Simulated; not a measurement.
# N on Mo(100): the work function

The potential energy of an electron, averaged over planes parallel to the surface, for a clean slab of Mo(100) and one with N on its upper face (PBEsol). Zero is each slab's Fermi level.

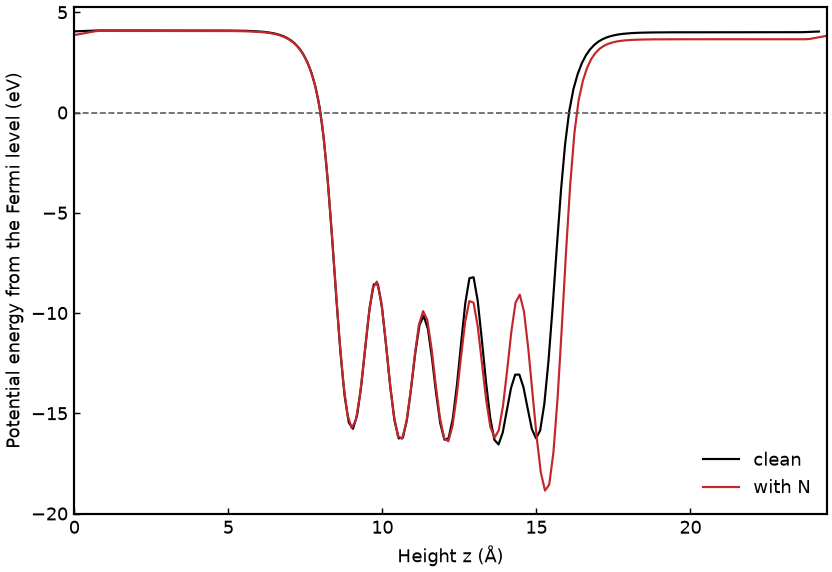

There is one N atom to 19.8 Å² of surface. N lowers the work function of the covered face from 4.00 to 3.66 eV; the bare lower face of the same slab stays at 4.07 eV. A drop means that the layer carries a dipole with its positive end outwards, of 0.04 e Å for each adsorbate. The slopes at the cell's edges are the counter-step of the dipole correction.

Unless a measurement is named, the values are calculated.

Measured cost of the runs behind these results (PBEsol, cutoff 420 eV), all on 4 threads of Arm Neoverse V2, shared host:

| run | formula | atoms | k-mesh | wall time |
| --- | --- | --- | --- | --- |
| relaxation of atoms | Mo | 5 | 10×10×1 | 20 s |
| relaxation of atoms and DOS | Mo10N | 22 | 5×5×1 | 3.6 min |
